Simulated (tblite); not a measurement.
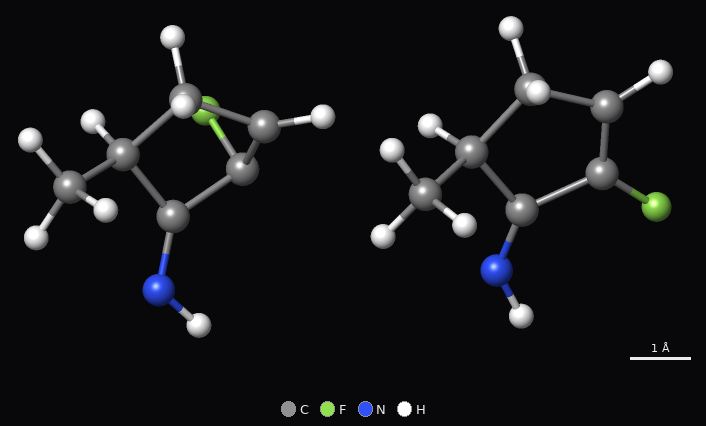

Two geometries of C6H8FN (charge +1, multiplicity 2), drawn at one scale. One is the start of a relaxation, the other its converged end. A ball-and-stick model, seen from a free direction.

The calculation used GFN2-xTB geometry optimisation, gas phase (tblite). 

> Which geometry has the lower energy?

The right one is the relaxed one. After 102 geometry steps the energy has fallen by 79.9 kcal/mol. The F atom moves most after the best rigid fit: 2.34 Å. By element the largest moves are F 2.34 Å, H 0.90 Å, N 0.68 Å, C 0.44 Å. Among the contacts that change: C–C 1.510 → 1.338 Å, C–F 1.393 → 1.315 Å, C–C 1.498 → 1.534 Å, C–C 1.515 → 1.479 Å. Among the angles between lasting bonds that change: C–C–F 104.2° → 129.0°, C–N–H 118.1° → 135.2°, F–C–C 103.3° → 118.7°. Cost: 0.51 s on 1 thread of Arm Neoverse V2, with other jobs on the host.
